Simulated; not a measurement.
# C12H20O4Sn: relaxing the atoms

The task, for C12H20O4Sn: 2 runs in a chain (relaxing the atoms).

Program: an electronic-structure code. Level of theory: DFT PBE+D3(BJ), Gaussian basis def2-SVP, and further levels as typed in the inputs. These are calculated values, not measurements.

## Step 1: The structure to begin with

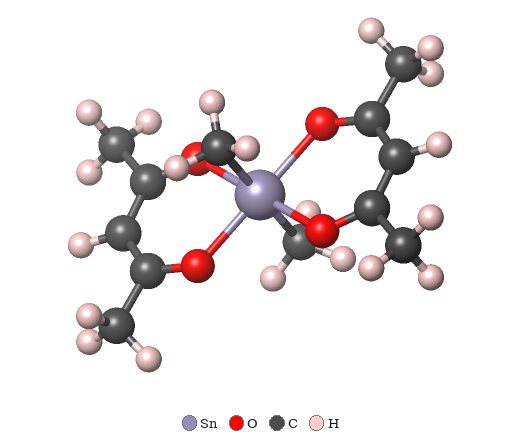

The starting structure, seen from a chosen angle (tin purple, oxygen red, carbon dark grey, hydrogen pink).

As a file:

```xyz
37

Sn    0.0000    0.0000    0.0000
O     1.5900    1.4900    0.0000
O     1.5900   -1.4900    0.0000
C     2.8600    1.2400    0.0000
C     2.8600   -1.2400    0.0000
C     3.4900    0.0000    0.0000
H     4.5700    0.0000    0.0000
C     3.6603    2.5205    0.0000
H     3.8541    2.8306   -1.0326
H     3.0958    3.3046    0.5163
H     4.6124    2.3567    0.5163
C     3.6603   -2.5205    0.0000
H     3.8541   -2.8306   -1.0326
H     4.6124   -2.3567    0.5163
H     3.0958   -3.3046    0.5163
O    -1.5900    1.4900    0.0000
O    -1.5900   -1.4900    0.0000
C    -2.8600    1.2400    0.0000
C    -2.8600   -1.2400    0.0000
C    -3.4900    0.0000    0.0000
H    -4.5700    0.0000    0.0000
C    -3.6603    2.5205    0.0000
H    -3.8541    2.8306    1.0326
H    -3.0958    3.3046   -0.5163
H    -4.6124    2.3567   -0.5163
C    -3.6603   -2.5205    0.0000
H    -3.8541   -2.8306    1.0326
H    -4.6124   -2.3567   -0.5163
H    -3.0958   -3.3046   -0.5163
C     0.0000    0.0000    2.1150
H     0.0000    1.0326    2.4807
H    -0.8942   -0.5163    2.4807
H     0.8942   -0.5163    2.4807
C     0.0000    0.0000   -2.1150
H    -0.8942   -0.5163   -2.4807
H     0.0000    1.0326   -2.4807
H     0.8942   -0.5163   -2.4807
```

## Step 2: Relaxing the atoms: C12H20O4Sn

Contents of input.yaml:

```yaml
relax:
  f_tol: 0.003
  max_steps: 200
crystal:
  periodic: [false, false, false]
  atoms:
    - { symbol: Sn, position_ang: [0.0, 0.0, 0.0] }
    - { symbol: O, position_ang: [1.59, 1.49, 0.0] }
    - { symbol: O, position_ang: [1.59, -1.49, 0.0] }
    - { symbol: C, position_ang: [2.86, 1.24, 0.0] }
    - { symbol: C, position_ang: [2.86, -1.24, 0.0] }
    - { symbol: C, position_ang: [3.49, 0.0, 0.0] }
    - { symbol: H, position_ang: [4.57, 0.0, 0.0] }
    - { symbol: C, position_ang: [3.6603, 2.52048, 0.0] }
    - { symbol: H, position_ang: [3.85414, 2.83062, -1.03258] }
    - { symbol: H, position_ang: [3.09582, 3.30457, 0.51629] }
    - { symbol: H, position_ang: [4.61245, 2.35667, 0.51629] }
    - { symbol: C, position_ang: [3.6603, -2.52048, 0.0] }
    - { symbol: H, position_ang: [3.85414, -2.83062, -1.03258] }
    - { symbol: H, position_ang: [4.61245, -2.35667, 0.51629] }
    - { symbol: H, position_ang: [3.09582, -3.30457, 0.51629] }
    - { symbol: O, position_ang: [-1.59, 1.49, 0.0] }
    - { symbol: O, position_ang: [-1.59, -1.49, 0.0] }
    - { symbol: C, position_ang: [-2.86, 1.24, 0.0] }
    - { symbol: C, position_ang: [-2.86, -1.24, 0.0] }
    - { symbol: C, position_ang: [-3.49, 0.0, 0.0] }
    - { symbol: H, position_ang: [-4.57, 0.0, 0.0] }
    - { symbol: C, position_ang: [-3.6603, 2.52048, 0.0] }
    - { symbol: H, position_ang: [-3.85414, 2.83062, 1.03258] }
    - { symbol: H, position_ang: [-3.09582, 3.30457, -0.51629] }
    - { symbol: H, position_ang: [-4.61245, 2.35667, -0.51629] }
    - { symbol: C, position_ang: [-3.6603, -2.52048, 0.0] }
    - { symbol: H, position_ang: [-3.85414, -2.83062, 1.03258] }
    - { symbol: H, position_ang: [-4.61245, -2.35667, -0.51629] }
    - { symbol: H, position_ang: [-3.09582, -3.30457, -0.51629] }
    - { symbol: C, position_ang: [0.0, 0.0, 2.115] }
    - { symbol: H, position_ang: [0.0, 1.03258, 2.48073] }
    - { symbol: H, position_ang: [-0.89424, -0.51629, 2.48073] }
    - { symbol: H, position_ang: [0.89424, -0.51629, 2.48073] }
    - { symbol: C, position_ang: [0.0, 0.0, -2.115] }
    - { symbol: H, position_ang: [-0.89424, -0.51629, -2.48073] }
    - { symbol: H, position_ang: [0.0, 1.03258, -2.48073] }
    - { symbol: H, position_ang: [0.89424, -0.51629, -2.48073] }
basis:
  gaussian: { orbitals: def2-SVP }
hamiltonian:
  xc: pbe
  dispersion: d3bj
```

Launch:

```
$ dft run input.yaml --threads 8 --pin off --max-ram 20480MiB --backend cpu --events-out ev --progress --plain --runs-dir out
```

The log of the run:

```text
Warning: RAYON_NUM_THREADS=8 ignored (pool sized by the plan → 8); use --threads N
The last accepted step is kept in <dir> (removed where the run ends without a failure and the disk answers)
Engine: dft, x86_64-unknown-linux-gnu
Functional definition: PBE
  parameter kappa = 0.804
  parameter beta = 0.06672455060314922
  exchange = pbe_x(kappa = kappa, mu = beta*pi^2/3)
  correlation = pbe_c(beta = beta)
3919 factors; their error is unknown
mean field evaluation 1: about -26709.7872 eV, gradient 1.3e2 eV
mean field evaluation 2: about -26666.2342 eV, gradient 1.8e2 eV
mean field evaluation 4: about -26749.9359 eV, gradient 1.9e1 eV
mean field evaluation 8: about -26750.6678 eV, gradient 2.1e-1 eV
mean field evaluation 16: about -26750.4790 eV, gradient 2.8e-3 eV
mean field -26750.47900376 eV, -983.0619712621 hartree, gradient 2.6e-5 eV, S^2 0.000000; 0 other end points of the search recorded, 0 dependent functions left out
[... from here on, the SCF cycles and remarks between the steps are left out, and one step in 2 is shown ...]
relax step   1: F+E_penalty+E_count = -26751.61455649 eV  Δ(F+E_penalty+E_count) = +0.000e0 eV  max|allowed force component| = 1.754e0 eV/Å  Δτ_max = 0.0000 Å  (40 SCF iters, accepted)
relax step   2: F+E_penalty+E_count = -26751.96437639 eV  Δ(F+E_penalty+E_count) = -3.498e-1 eV  max|allowed force component| = 6.024e-1 eV/Å  Δτ_max = 0.1473 Å  (36 SCF iters, accepted)
relax step   4: F+E_penalty+E_count = -26752.00852562 eV  Δ(F+E_penalty+E_count) = -6.312e-3 eV  max|allowed force component| = 1.248e-1 eV/Å  Δτ_max = 0.0327 Å  (36 SCF iters, accepted)
relax step   6: F+E_penalty+E_count = -26752.02045707 eV  Δ(F+E_penalty+E_count) = -6.939e-3 eV  max|allowed force component| = 9.178e-2 eV/Å  Δτ_max = 0.0791 Å  (36 SCF iters, accepted)
relax step   8: F+E_penalty+E_count = -26752.02806073 eV  Δ(F+E_penalty+E_count) = -3.844e-3 eV  max|allowed force component| = 1.106e-1 eV/Å  Δτ_max = 0.0323 Å  (37 SCF iters, accepted)
relax step  10: F+E_penalty+E_count = -26752.02997307 eV  Δ(F+E_penalty+E_count) = +3.916e-3 eV  max|allowed force component| = 2.608e-1 eV/Å  Δτ_max = 0.0673 Å  (36 SCF iters, rejected (line search))
relax step  12: F+E_penalty+E_count = -26752.04552038 eV  Δ(F+E_penalty+E_count) = -5.264e-3 eV  max|allowed force component| = 4.816e-2 eV/Å  Δτ_max = 0.0875 Å  (33 SCF iters, accepted)
relax step  14: F+E_penalty+E_count = -26752.05009394 eV  Δ(F+E_penalty+E_count) = -2.674e-3 eV  max|allowed force component| = 6.492e-2 eV/Å  Δτ_max = 0.0183 Å  (37 SCF iters, accepted)
relax step  16: F+E_penalty+E_count = -26752.05156466 eV  Δ(F+E_penalty+E_count) = -1.117e-9 eV  max|allowed force component| = 4.536e-2 eV/Å  Δτ_max = 0.0000 Å  (21 SCF iters, accepted)
relax step  18: F+E_penalty+E_count = -26752.05260239 eV  Δ(F+E_penalty+E_count) = +1.206e-4 eV  max|allowed force component| = 7.472e-2 eV/Å  Δτ_max = 0.0686 Å  (34 SCF iters, rejected (line search))
relax step  20: F+E_penalty+E_count = -26752.05343476 eV  Δ(F+E_penalty+E_count) = -1.948e-4 eV  max|allowed force component| = 2.555e-2 eV/Å  Δτ_max = 0.0385 Å  (36 SCF iters, accepted)
relax step  22: F+E_penalty+E_count = -26752.05355927 eV  Δ(F+E_penalty+E_count) = -1.004e-4 eV  max|allowed force component| = 1.141e-2 eV/Å  Δτ_max = 0.0055 Å  (29 SCF iters, accepted)
relax step  24: F+E_penalty+E_count = -26752.05365309 eV  Δ(F+E_penalty+E_count) = -5.030e-5 eV  max|allowed force component| = 1.107e-2 eV/Å  Δτ_max = 0.0144 Å  (37 SCF iters, accepted)
relax step  26: F+E_penalty+E_count = -26752.05377977 eV  Δ(F+E_penalty+E_count) = -2.166e-5 eV  max|allowed force component| = 2.980e-2 eV/Å  Δτ_max = 0.0700 Å  (34 SCF iters, accepted)
relax step  28: F+E_penalty+E_count = -26752.05396730 eV  Δ(F+E_penalty+E_count) = -8.831e-5 eV  max|allowed force component| = 1.105e-2 eV/Å  Δτ_max = 0.0217 Å  (36 SCF iters, accepted)
relax step  30: F+E_penalty+E_count = -26752.05402413 eV  Δ(F+E_penalty+E_count) = +2.751e-5 eV  max|allowed force component| = 2.340e-2 eV/Å  Δτ_max = 0.0718 Å  (34 SCF iters, rejected (line search))
relax step  32: F+E_penalty+E_count = -26752.05402833 eV  Δ(F+E_penalty+E_count) = +1.010e-4 eV  max|allowed force component| = 2.841e-2 eV/Å  Δτ_max = 0.0235 Å  (37 SCF iters, rejected (line search))
relax step  34: F+E_penalty+E_count = -26752.05420412 eV  Δ(F+E_penalty+E_count) = -2.259e-6 eV  max|allowed force component| = 1.272e-2 eV/Å  Δτ_max = 0.0153 Å  (38 SCF iters, accepted)
relax step  36: F+E_penalty+E_count = -26752.05424356 eV  Δ(F+E_penalty+E_count) = -8.412e-6 eV  max|allowed force component| = 2.107e-3 eV/Å  Δτ_max = 0.0053 Å  (28 SCF iters, accepted)
relax step  38: F+E_penalty+E_count = -26752.05428592 eV  Δ(F+E_penalty+E_count) = -1.397e-5 eV  max|allowed force component| = 7.704e-3 eV/Å  Δτ_max = 0.0242 Å  (37 SCF iters, accepted)
relax step  40: F+E_penalty+E_count = -26752.05431171 eV  Δ(F+E_penalty+E_count) = -1.487e-5 eV  max|allowed force component| = 6.531e-3 eV/Å  Δτ_max = 0.0159 Å  (37 SCF iters, accepted)
relax step  42: F+E_penalty+E_count = -26752.05432417 eV  Δ(F+E_penalty+E_count) = +4.984e-7 eV  max|allowed force component| = 1.011e-2 eV/Å  Δτ_max = 0.0122 Å  (39 SCF iters, rejected (line search))
relax step  44: F+E_penalty+E_count = -26752.05434313 eV  Δ(F+E_penalty+E_count) = -3.396e-7 eV  max|allowed force component| = 8.388e-3 eV/Å  Δτ_max = 0.0144 Å  (37 SCF iters, accepted)
relax step  46: F+E_penalty+E_count = -26752.05434699 eV  Δ(F+E_penalty+E_count) = +7.667e-6 eV  max|allowed force component| = 1.476e-2 eV/Å  Δτ_max = 0.0056 Å  (29 SCF iters, rejected (line search))
relax step  47: F+E_penalty+E_count = -26752.05436174 eV  Δ(F+E_penalty+E_count) = -7.083e-6 eV  max|allowed force component| = 2.068e-3 eV/Å  Δτ_max = 0.0025 Å  (29 SCF iters, accepted)
[... 2 lines left out ...]
mean field -26750.94123264 eV, -983.0789578602 hartree, gradient 1.3e-5 eV, S^2 0.000000; 1 other end points of the search recorded, 0 dependent functions left out
[... 2 lines left out ...]
Total energy: -26752.05443138 eV, -983.1198671593 hartree
Atom 0 at    -0.000011    -0.003177    -0.000134 Å, force     0.000415     0.001144     0.000465 eV/Å
Atom 1 at     1.650494     1.514249    -0.120457 Å, force    -0.000190    -0.000841     0.000183 eV/Å
Atom 2 at     1.655917    -1.515938    -0.121085 Å, force    -0.000421    -0.001000     0.000107 eV/Å
Atom 3 at     2.898626     1.275724     0.041326 Å, force    -0.001163     0.000575     0.000045 eV/Å
Atom 4 at     2.903068    -1.273333     0.041007 Å, force     0.001417     0.000889    -0.001682 eV/Å
Atom 5 at     3.511933     0.002318     0.158284 Å, force     0.000068    -0.001102     0.000650 eV/Å
Atom 6 at     4.601437     0.004231     0.296298 Å, force    -0.000007     0.000049    -0.000249 eV/Å
Atom 7 at     3.775723     2.509258     0.092576 Å, force     0.000177     0.000101     0.000082 eV/Å
Atom 8 at     3.642742     3.086307    -0.845441 Å, force     0.000024    -0.000009    -0.000045 eV/Å
Atom 9 at     3.429106     3.166411     0.916214 Å, force    -0.000071     0.000010    -0.000096 eV/Å
Atom 10 at     4.847449     2.277923     0.231580 Å, force     0.000020     0.000056    -0.000055 eV/Å
Atom 11 at     3.784550    -2.503768     0.092280 Å, force    -0.000123    -0.000281     0.000820 eV/Å
Atom 12 at     3.651029    -3.083118    -0.844222 Å, force     0.000124     0.000253     0.000030 eV/Å
Atom 13 at     4.855836    -2.268597     0.228241 Å, force    -0.000152     0.000002     0.000039 eV/Å
Atom 14 at     3.442292    -3.160457     0.918142 Å, force     0.000028    -0.000131    -0.000202 eV/Å
Atom 15 at    -1.650424     1.514013     0.120429 Å, force    -0.000554     0.000152     0.000194 eV/Å
Atom 16 at    -1.655919    -1.516212     0.120916 Å, force     0.001198    -0.000004    -0.000905 eV/Å
Atom 17 at    -2.898581     1.275499    -0.041168 Å, force     0.000187     0.000341    -0.000824 eV/Å
Atom 18 at    -2.903072    -1.273566    -0.041079 Å, force    -0.000956     0.000438     0.002068 eV/Å
Atom 19 at    -3.511919     0.002107    -0.158168 Å, force    -0.000113    -0.000466    -0.000602 eV/Å
Atom 20 at    -4.601438     0.004049    -0.296070 Å, force     0.000049     0.000112     0.000263 eV/Å
Atom 21 at    -3.775685     2.509042    -0.092273 Å, force    -0.000080     0.000003     0.000156 eV/Å
Atom 22 at    -3.642416     3.086152     0.845664 Å, force    -0.000065     0.000083     0.000057 eV/Å
Atom 23 at    -3.429314     3.166139    -0.916060 Å, force     0.000143    -0.000072     0.000110 eV/Å
Atom 24 at    -4.847457     2.277712    -0.230947 Å, force     0.000078     0.000021     0.000063 eV/Å
Atom 25 at    -3.784585    -2.503980    -0.092372 Å, force     0.000094    -0.000232    -0.000911 eV/Å
Atom 26 at    -3.651171    -3.083297     0.844168 Å, force    -0.000102     0.000293    -0.000026 eV/Å
Atom 27 at    -4.855850    -2.268783    -0.228439 Å, force     0.000110    -0.000026    -0.000028 eV/Å
Atom 28 at    -3.442258    -3.160708    -0.918173 Å, force    -0.000070    -0.000166     0.000197 eV/Å
Atom 29 at     0.171185    -0.006689     2.141952 Å, force    -0.000245     0.000170     0.000424 eV/Å
Atom 30 at    -0.338819     0.895594     2.526445 Å, force     0.000249    -0.000237     0.000373 eV/Å
Atom 31 at    -0.325546    -0.918043     2.522451 Å, force    -0.000020     0.000391    -0.000249 eV/Å
Atom 32 at     1.239622     0.000455     2.425351 Å, force    -0.000336     0.000043    -0.000356 eV/Å
Atom 33 at    -0.171203    -0.006366    -2.142214 Å, force     0.000256    -0.000640    -0.000240 eV/Å
Atom 34 at    -1.239646     0.000452    -2.425578 Å, force     0.000181    -0.000036     0.000253 eV/Å
Atom 35 at     0.338535     0.896017    -2.526827 Å, force    -0.000121    -0.000191     0.000300 eV/Å
Atom 36 at     0.325773    -0.917620    -2.522617 Å, force    -0.000027     0.000309    -0.000411 eV/Å
Dipole moment:    -0.000073     0.000789    -0.000048 e Å
```

Wall time 5.1 min (8 threads of AMD EPYC 7R13 (Zen 3), shared host); peak memory 1 GiB.

Step by step:

```
step  E - E(step 1) (eV)  largest force component (eV/Å)
   1              0.0000                          1.7536
   2             -0.3498                          0.6024
   3             -0.3877                          0.1903
   4             -0.3940                          0.1248
   5             -0.3990                          0.0755
   6             -0.4059                          0.0918
   7             -0.4097                          0.1290
   8             -0.4135                          0.1106
   9             -0.4193                          0.1238
  10             -0.4154                          0.2608
  11             -0.4257                          0.0515
  12             -0.4310                          0.0482
  13             -0.4329                          0.1196
  14             -0.4355                          0.0649
  15             -0.4370                          0.0454
  16             -0.4370                          0.0454
  17             -0.4382                          0.0504
  18             -0.4380                          0.0747
  19             -0.4387                          0.0283
  20             -0.4389                          0.0256
  21             -0.4389                          0.0365
  22             -0.4390                          0.0114
  23             -0.4390                          0.0122
  24             -0.4391                          0.0111
  25             -0.4392                          0.0180
  26             -0.4392                          0.0298
  27             -0.4393                          0.0147
  28             -0.4394                          0.0110
  29             -0.4395                          0.0310
  30             -0.4395                          0.0234
  31             -0.4396                          0.0268
  32             -0.4395                          0.0284
  33             -0.4396                          0.0156
  34             -0.4396                          0.0127
  35             -0.4397                          0.0031
  36             -0.4397                          0.0021
  37             -0.4397                          0.0043
  38             -0.4397                          0.0077
  39             -0.4397                          0.0082
  40             -0.4398                          0.0065
  41             -0.4398                          0.0091
  42             -0.4398                          0.0101
  43             -0.4398                          0.0060
  44             -0.4398                          0.0084
  45             -0.4398                          0.0092
  46             -0.4398                          0.0148
  47             -0.4398                          0.0021
```

Step 1 is the start. Steps 10, 18, 30, 32, 42, 46 were tried and not accepted.

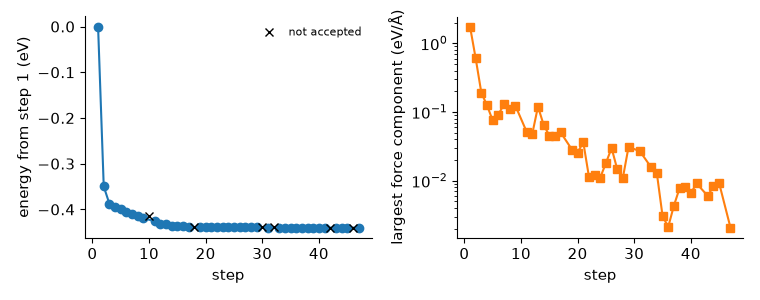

Energy and largest force along the relaxation.

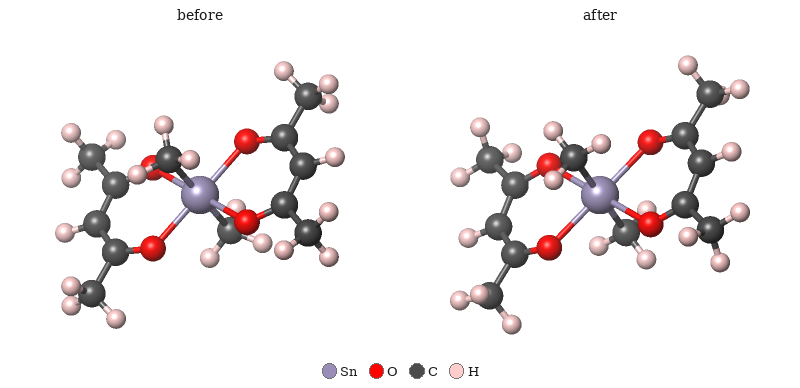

The structure before (left) and after (right) the relaxation, drawn at the same scale.

Before: Bond lengths (14 of 38 bonds, heavy atoms first): Sn1–O2 2.179 Å, Sn1–O3 2.179 Å, O2–C4 1.294 Å, O3–C5 1.294 Å, C4–C6 1.391 Å, C5–C6 1.391 Å, C4–C8 1.510 Å, C5–C12 1.510 Å, Sn1–O16 2.179 Å, Sn1–O17 2.179 Å, O16–C18 1.294 Å, O17–C19 1.294 Å, C18–C20 1.391 Å, C19–C20 1.391 Å. Angles (14 of 73 angles, heavy atoms first): Sn1–O2–C4 125.7°, O2–Sn1–O3 86.3°, O2–Sn1–O16 93.7°, O2–Sn1–O17 180.0°, O2–Sn1–C30 90.0°, O2–Sn1–C34 90.0°, O3–Sn1–O16 180.0°, O3–Sn1–O17 93.7°, O3–Sn1–C30 90.0°, O3–Sn1–C34 90.0°, O16–Sn1–O17 86.3°, O16–Sn1–C30 90.0°, O16–Sn1–C34 90.0°, O17–Sn1–C30 90.0°.

After: Bond lengths (14 of 38 bonds, heavy atoms first): Sn1–O2 2.245 Å, Sn1–O3 2.246 Å, O2–C4 1.281 Å, O3–C5 1.281 Å, C4–C6 1.418 Å, C5–C6 1.418 Å, C4–C8 1.514 Å, C5–C12 1.514 Å, Sn1–O16 2.245 Å, Sn1–O17 2.246 Å, O16–C18 1.281 Å, O17–C19 1.281 Å, C18–C20 1.418 Å, C19–C20 1.418 Å. Angles (14 of 73 angles, heavy atoms first): Sn1–O2–C4 125.7°, O2–Sn1–O3 84.9°, O2–Sn1–O16 95.0°, O2–Sn1–O17 179.8°, O2–Sn1–C30 89.8°, O2–Sn1–C34 90.4°, O3–Sn1–O16 179.8°, O3–Sn1–O17 95.3°, O3–Sn1–C30 89.6°, O3–Sn1–C34 90.2°, O16–Sn1–O17 84.9°, O16–Sn1–C30 90.4°, O16–Sn1–C34 89.8°, O17–Sn1–C30 90.2°.

[end of part 1 of 2]
